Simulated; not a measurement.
# C2H5AlSi: what the fields show

```xyz
9

C    -0.6698   -1.5901    0.1202
C    -0.1074   -0.3709    0.1195
Si    0.9781    0.1262    1.5397
Al    0.1232    1.3251   -0.7985
H     1.2892    1.4497   -1.8710
H    -0.9334    2.4788   -0.5216
H     1.2270    1.5547    0.8491
H    -0.5160   -2.3119    0.9269
H    -1.3174   -1.9435   -0.6831
```

Geometry: PBE0-D4/def2-TZVP.

These are results of RKS PBE0-D4/def2-TZVPP, not measurements.

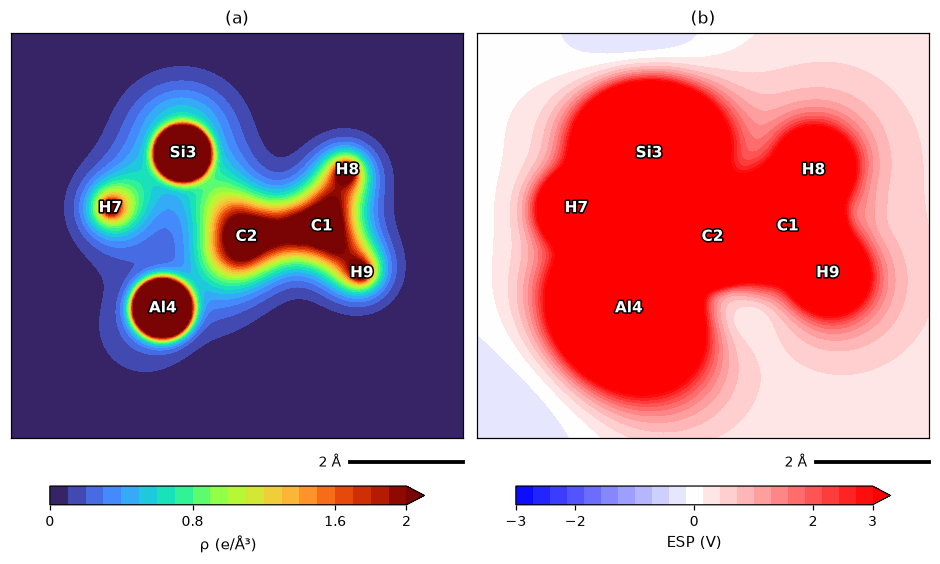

Figure 1. (a) electron density; (b) molecular electrostatic potential on the plane of atoms C1, C2 and Si3.

> Read the bonding off the picture.

The section cuts through C, Si, Al and H sites. C–C (1.34 Å): the density is about 2.3 e/Å³ at the midpoint. C–Si (1.86 Å): ρ is about 0.98 e/Å³ halfway. C–Al (1.94 Å): ρ is about 0.68 e/Å³ halfway. Al–Si (2.76 Å): the density is about 0.31 e/Å³ at the midpoint, with its minimum of 0.26 e/Å³ about 1.0 Å from Al. C–H (1.09 Å): the density is about 2.1 e/Å³ at the midpoint. In this plane, outside the dense part of the molecule, the potential is most negative (−0.4 V) near H7.

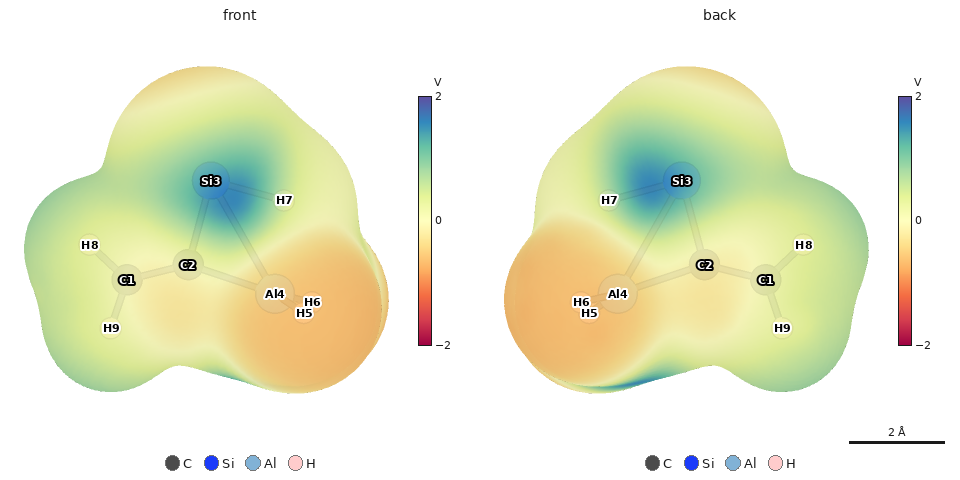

Figure 2. The molecular electrostatic potential painted on the density surface at 0.001 e/bohr³, seen from the front and from behind; the colour scale runs from red (negative) to blue (positive).

> Where is the surface potential most negative and most positive?

The most negative region (about −0.7 V, or −16 kcal/mol for a unit charge) lies over H5 and H6, the most positive (about +1.6 V, or +37 kcal/mol for a unit charge) over Si3 and Al4.

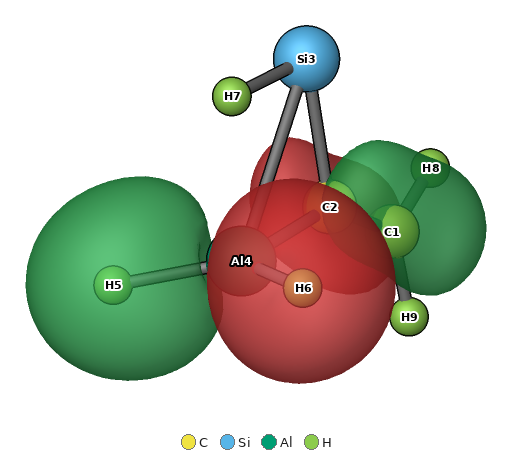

Figure 3. The HOMO−1 at ±0.1 Å⁻³ᐟ² (green and red are the two phases), seen at an oblique angle.

> Describe this orbital and give its energy.

Its weight (Hirshfeld) is mainly on Al4 (about 25 %), H5 (about 25 %), H6 (about 25 %), C1 (about 10 %) and C2 (about 10 %). Its energy is −7.93 eV.

The PBE0-D4/def2-TZVPP run behind this (9 atoms in its input) took 4.2 s on 2 threads of Arm Neoverse V1. Command: `dft run in.yaml --threads 2 --pin off --events-out ev --progress --plain --max-ram 4352MiB`. The host was shared with other jobs. The program was a development build.
